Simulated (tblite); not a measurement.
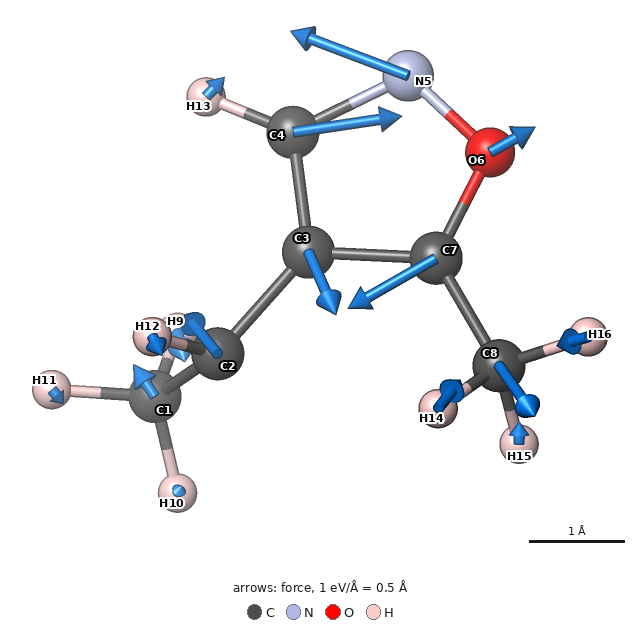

Starting geometry of C$_{6}$H$_{8}$NO (multiplicity 2) with the computed forces as blue arrows. Style: ball-and-stick. Shown at a tilt.

Theory: GFN2-xTB geometry optimisation, gas phase (tblite). 

Q: Is this structure relaxed? If not, where do the atoms go?

A: It isn't relaxed: the largest force vector, on N5, is 2.81 eV/Å. The final displacements have little in common with the starting forces (cosine between the two patterns 0.11). After 80 geometry steps the energy has fallen by 116.0 kJ/mol. The largest move after the best rigid fit is that of H12, 1.91 Å. By element the largest moves are H 1.91 Å, C 0.60 Å, O 0.29 Å, N 0.08 Å. Near-neighbour distances that change, for instance: C2–C3 1.461 → 1.386 Å, C4–N5 1.360 → 1.296 Å, C8–H14 1.137 → 1.090 Å, C3–C4 1.392 → 1.438 Å. Bond angles that change, for instance: C1–C2–C3 112.1° → 124.0°, N5–C4–H13 128.8° → 119.7°, O6–C7–C8 125.3° → 119.1°.

Timing: the GFN2-xTB geometry optimisation behind this (16 atoms in its input) took 0.47 s on one thread of Arm Neoverse V1, with a peak memory of 0.23 GiB. The host was shared with other jobs, which can slow a run.
